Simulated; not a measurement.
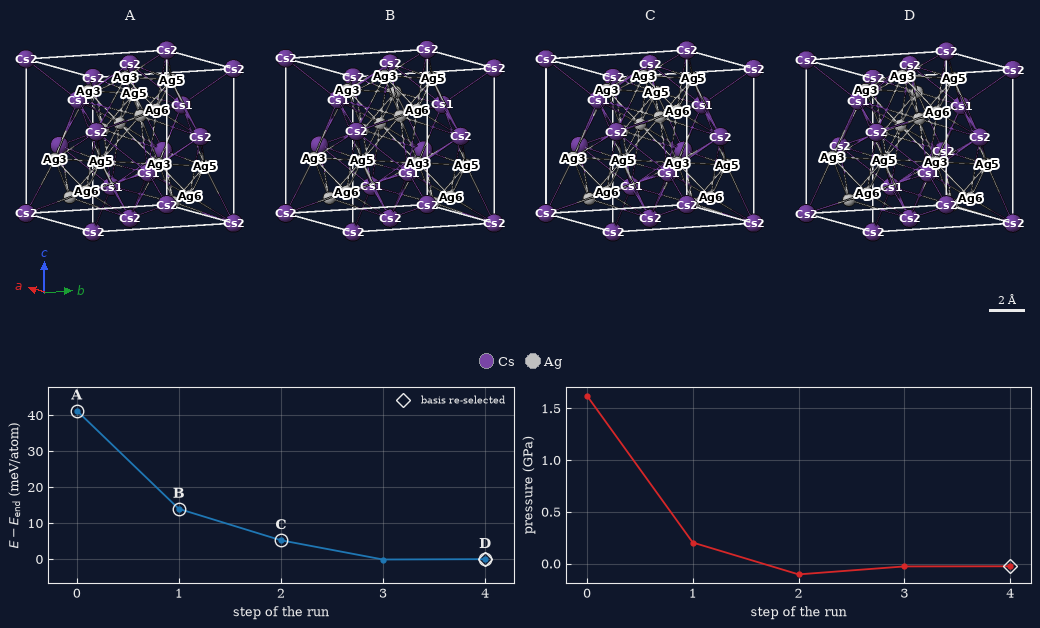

Frames of a relaxation of a crystal of CsAg2 (a generated structure, set up in F-43m) (coarse preliminary run), marked on the history of the run. The picture is a ball-and-stick view of the conventional cell (4 times the calculation's cell), seen from a free direction. Lengths and directions refer to the drawn axes.

The calculation used an electronic-structure code, DFT PBE, scalar-relativistic, plane waves, PAW. (plane-wave cutoff 420 eV; k-point mesh 4 × 4 × 4; occupations gaussian; smearing width 0.1 eV; no spin polarisation; cell and atoms relaxed; force threshold 0.04 eV/Å; at most 70 steps)

### What happens along the run?

Over 3 accepted moves (4 points after the start) the energy falls by 41.3 meV per atom. The largest force component goes from 0.46 to 0.0049 eV/Å. The pressure goes from 1.62 to −0.03 GPa. The SCF was repeated once at an unchanged geometry on a basis and grid sized afresh for the cell, which shifted the energy by 0.1 meV per atom at most. The largest moves relative to the cell, 0.22 Å, are those of Ag atoms. Cs stays in place. Cell: a = b = c 8.966 → 8.917 Å (−0.5 %). Volume −1.6 %. Among the contacts that change: Ag–Ag 3.534 → 3.161 Å, Ag–Ag 2.806 → 3.145 Å, Ag–Cs 3.762 → 3.698 Å, Cs–Cs 3.882 → 3.861 Å. The space group (tolerance 0.01 Å) goes from F-43m (No. 216) to Fd-3m (No. 227). Cost: 18 s on 1 thread of AMD EPYC 9R14 (Zen 4) (shared host), peak memory 0.5 GiB. Energy changes below include the shifts from bases selected anew. From step 0 to 1: Ag atoms move most (0.07 Å), volume +1.1 %, energy −27.3 meV per atom. From step 1 to 2: Ag atoms move most (0.06 Å), volume −0.9 %, energy −8.7 meV per atom. From step 2 to 4: Ag atoms move most (0.09 Å), volume −1.8 %, energy −5.3 meV per atom.

| step | E − E(0), meV/atom | largest force component, eV/Å | pressure, GPa | volume, Å³/atom | note |
| --- | --- | --- | --- | --- | --- |
| 0 | 0.00 | 0.4590 | 1.62 | 30.034 |  |
| 1 | -27.32 | 0.1806 | 0.20 | 30.360 |  |
| 2 | -36.05 | 0.0927 | -0.10 | 30.083 |  |
| 3 | -41.40 | 0.0048 | -0.03 | 29.545 |  |
| 4 | -41.30 | 0.0049 | -0.03 | 29.545 | same geometry, new basis |
